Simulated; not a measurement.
## Electronic structure of BFGeH3NO in real space

```xyz
8

N     0.7091    1.2271    1.2872
Ge    1.0374    0.7973   -0.4285
F     1.1803   -0.9467   -0.0906
B    -1.2358   -1.6259   -0.7707
O    -1.4883   -0.4780   -0.9509
H     0.5812    0.5472    2.0137
H     0.5298    2.1628    1.5954
H    -1.0569   -2.7741   -0.6123
```

At this geometry the atoms fall into two loosely joined parts.

Computed with RHF/def2-SVP.

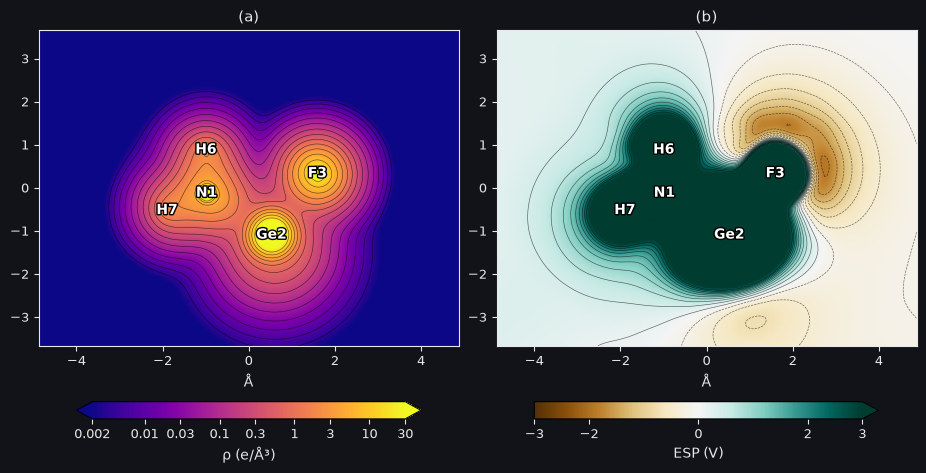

Figure 1. (a) electron density; (b) electrostatic potential on the plane of atoms H6, N1 and H7.

Q: Interpret the plot.

A:
- The plane passes through N, Ge, F and H nuclei.
- Ge–F (1.78 Å): ρ is about 0.8 e/Å³ halfway.
- Ge–N (1.80 Å): ρ is about 1 e/Å³ halfway.
- N–H (1.00 Å): ρ is about 2.8 e/Å³ halfway.
- In this plane, outside the dense part of the molecule, the potential is most negative (−1.9 V) near F3.

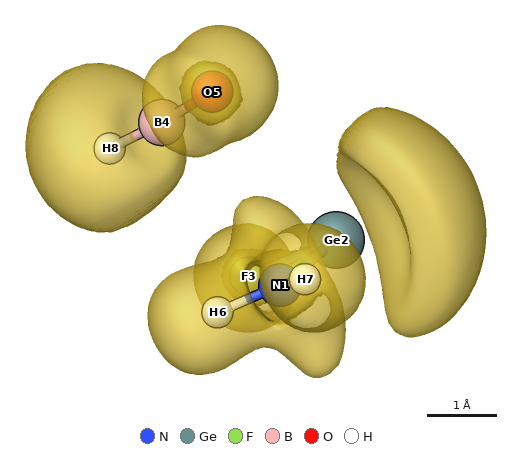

Figure 2. Isosurface of the ELF at 0.75 (yellow), seen at an oblique angle. Core shells and regions of very low density are left out.

Q: Where are the electrons localised?

A: At this value the surface marks out one region around a hydrogen nucleus, one region on O in which the atom's valence shell and bonds are merged, one lobe on Ge, pointing away from the bonds (lone pairs), one region wrapped around F (its valence shell) and one joined region spread over several atoms (H, N), in which their bonds and any lone pairs are merged. Profiles from the grid: B–O (1.19 Å): the ELF peaks at about 0.90 between the atoms (a shared but strongly polarised pair). Ge–F (1.78 Å): the ELF peaks at about 0.85 in the valence shell of F, 0.6 Å from its nucleus, and is about 0.20 at the midpoint.

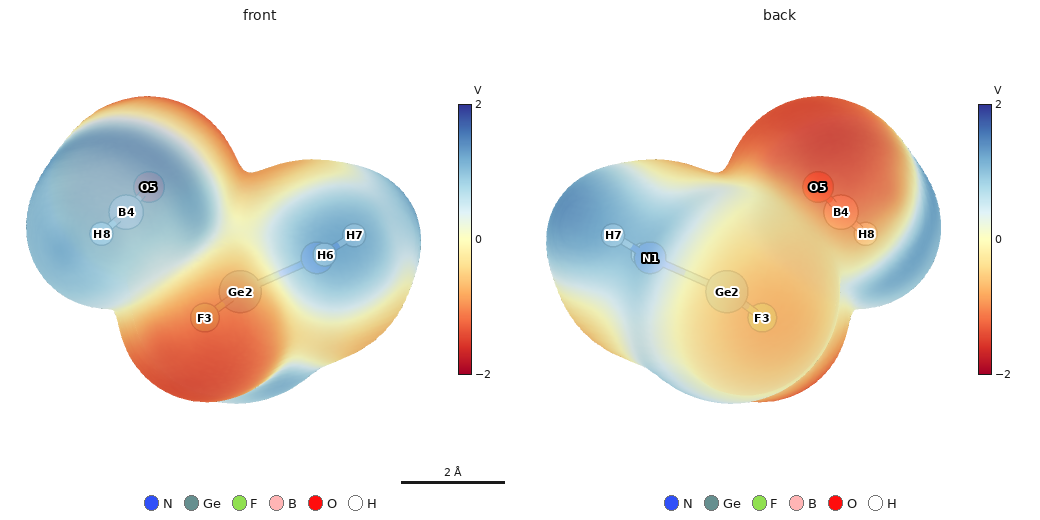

Figure 3. The electrostatic potential painted on the density surface at 0.001 e/bohr³, seen from the front and from behind; red is negative and blue positive.

Q: Which sites attract a positive test charge, and which a negative one?

A: A positive charge is drawn to the negative regions and a negative charge to the positive ones. The most negative region (about −1.5 V) lies over F3 and O5, the most positive (about +1.3 V) over H7.

The run behind this (8 atoms in its input) took 2.2 min (wall time) on one thread (processor not recorded). Launch command: `dft run input.yaml --threads 1 --pin off --max-ram 2048MiB --backend cpu --events-out ev --progress --plain --runs-dir out`. The program was a development build.
